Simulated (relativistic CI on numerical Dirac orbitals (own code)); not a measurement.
Relativistic CI calculation for Cn⁵⁶⁺

- system: Cn⁵⁶⁺.
- method: Dirac-Coulomb-Breit CI, KLI orbitals optimised for each configuration, model QED (radiative potential, 1s self-energy scaled to tabulated hydrogen-like ionisation energies) (relativistic CI on numerical Dirac orbitals, in-house)

**Input**
```
atom Cn  Z=112  charge=56  electrons=56
nucleus A=285  rms_radius_fm=6.0716
hamiltonian dirac-coulomb  breit=on  qed=on  c_scale=1
orbitals kli  potential=per-configuration
slater_scale 1
correlation none
mixing on
configurations
  [Kr] 4d10 4f10
  [Kr] 4d9 4f11
  [Kr] 4d8 4f12
  [Kr] 4d10 4f9 5s
  [Ar] 3d10 4s2 4p5 4d10 4f11
  [Kr] 4d10 4f8 5s2
  [Kr] 4d10 4f9 5p
  [Kr] 4d10 4f8 5s 5p
  [Kr] 4d9 4f10 5s
  [Ar] 3d10 4s2 4p4 4d10 4f12
  [Ar] 3d10 4s 4p6 4d10 4f11
  [Ar] 3d10 4s2 4p5 4d9 4f12
  [Ar] 3d10 4p6 4d10 4f12
  [Ar] 3d10 4s 4p6 4d9 4f12
  [Ar] 3d10 4p6 4d10 4f11 5s
  [Ar] 3d10 4p6 4d10 4f11 5p
  [Ar] 3d10 4p6 4d10 4f10 5s2
end
```

The program writes its results to a structured record and prints no log; tables and figures of this report are taken from that record.

**The lowest 20 levels**

| Configuration | Level | E (eV) | LS purity (%) | Landé g | Lifetime (s; – stable or not computed) |
| --- | --- | --- | --- | --- | --- |
| 4f¹⁰ | [(4f₇/₂)⁴] J = 8 | 0 | 48 | 1.158 | – |
| 4f¹⁰ | [(4f₇/₂)⁴] J = 5 | 8.266 | 47 | 1.156 | – |
| 4f¹⁰ | [(4f₇/₂)⁴] J = 2 | 9.403 | 29 | 1.159 | – |
| 4f¹⁰ | [(4f₇/₂)⁴] J = 6 | 14.48 | 48 | 1.155 | 2.9×10⁻² |
| 4f¹⁰ | [(4f₇/₂)⁴] J = 4 | 16.43 | 50 | 1.172 | 1.0×10⁰ |
| 4f¹⁰ | [(4f₇/₂)⁴] J = 4 | 17.33 | 38 | 1.128 | 7.7×10⁻² |
| 4f¹⁰ | [(4f₇/₂)⁴] J = 2 | 24.41 | 28 | 1.148 | 7.5×10⁻³ |
| 4f¹⁰ | [(4f₇/₂)⁴] J = 0 | 37.36 | 55 | – | 1.6×10⁻¹ |
| 4f¹⁰ | [(4f₅/₂)⁵ (4f₇/₂)⁵] J = 7 | 37.58 | 71 | 1.120 | 1.1×10⁻⁶ |
| 4f¹⁰ | [(4f₅/₂)⁵ (4f₇/₂)⁵] J = 8 | 41.79 | 40 | 1.092 | 1.8×10⁻⁶ |
| 4f¹⁰ | [(4f₅/₂)⁵ (4f₇/₂)⁵] J = 5 | 45.47 | 37 | 1.135 | 1.6×10⁻⁶ |
| 4f¹⁰ | [(4f₅/₂)⁵ (4f₇/₂)⁵] J = 4 | 45.71 | 39 | 1.058 | 1.2×10⁻⁶ |
| 4f¹⁰ | [(4f₅/₂)⁵ (4f₇/₂)⁵] J = 6 | 46.55 | 37 | 1.187 | 3.4×10⁻⁶ |
| 4f¹⁰ | [(4f₅/₂)⁵ (4f₇/₂)⁵] J = 9 | 47.16 | 79 | 1.080 | 1.3×10⁻⁵ |
| 4f¹⁰ | [(4f₅/₂)⁵ (4f₇/₂)⁵] J = 3 | 47.32 | 38 | 1.214 | 2.1×10⁻⁶ |
| 4f¹⁰ | [(4f₅/₂)⁵ (4f₇/₂)⁵] J = 1 | 47.34 | 54 | 0.592 | 1.6×10⁻⁶ |
| 4f¹⁰ | [(4f₅/₂)⁵ (4f₇/₂)⁵] J = 2 | 47.63 | 36 | 1.347 | 1.9×10⁻⁶ |
| 4f¹⁰ | [(4f₅/₂)⁵ (4f₇/₂)⁵] J = 7 | 50.51 | 51 | 1.058 | 1.1×10⁻⁵ |
| 4f¹⁰ | [(4f₅/₂)⁵ (4f₇/₂)⁵] J = 5 | 50.52 | 47 | 1.223 | 1.6×10⁻⁶ |
| 4f¹⁰ | [(4f₅/₂)⁵ (4f₇/₂)⁵] J = 10 | 51.31 | 80 | 1.070 | 6.2×10⁻³ |

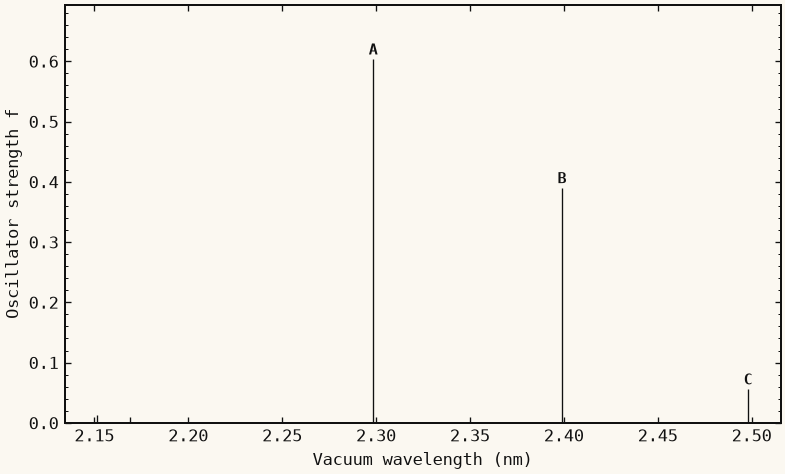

**Figure 1.** Absorption lines from the lowest level (oscillator strengths f) for Cn⁵⁶⁺. A: 4d⁹ 4f¹¹ [(4d₅/₂)⁵ (4f₇/₂)⁵] J = 7 ← 4d¹⁰ 4f¹⁰ [(4f₇/₂)⁴] J = 8, 2.299 nm, f = 0.60; B: 4d⁹ 4f¹¹ [(4d₅/₂)⁵ (4f₇/₂)⁵] J = 8 ← 4d¹⁰ 4f¹⁰ [(4f₇/₂)⁴] J = 8, 2.399 nm, f = 0.39; C: 4d⁹ 4f¹¹ [(4d₅/₂)⁵ (4f₇/₂)⁵] J = 9 ← 4d¹⁰ 4f¹⁰ [(4f₇/₂)⁴] J = 8, 2.498 nm, f = 0.055. The strongest, A, lies in the soft X-ray region.

**Summary**

```
           quantity                                    value
            outcome                                converged
       lowest level               4d¹⁰ 4f¹⁰ [(4f₇/₂)⁴] J = 8
first excited level  4d¹⁰ 4f¹⁰ [(4f₇/₂)⁴] J = 5, 66,668 cm⁻¹
  ionisation energy                              3412.084 eV
    levels computed                                     9932
     SCF iterations                                      126
           hardware                1 CPU thread, shared host
          wall time                                     21 s
```

**Notes**

Limits: only a limited list of configurations is included, so lower levels can be missing; first configuration taken from a lighter isoelectronic ion; only lines among the lowest 400 of 9932 levels are drawn, so those from 4d⁹ 4f¹¹ and 4d¹⁰ 4f⁹ 5s are incomplete.
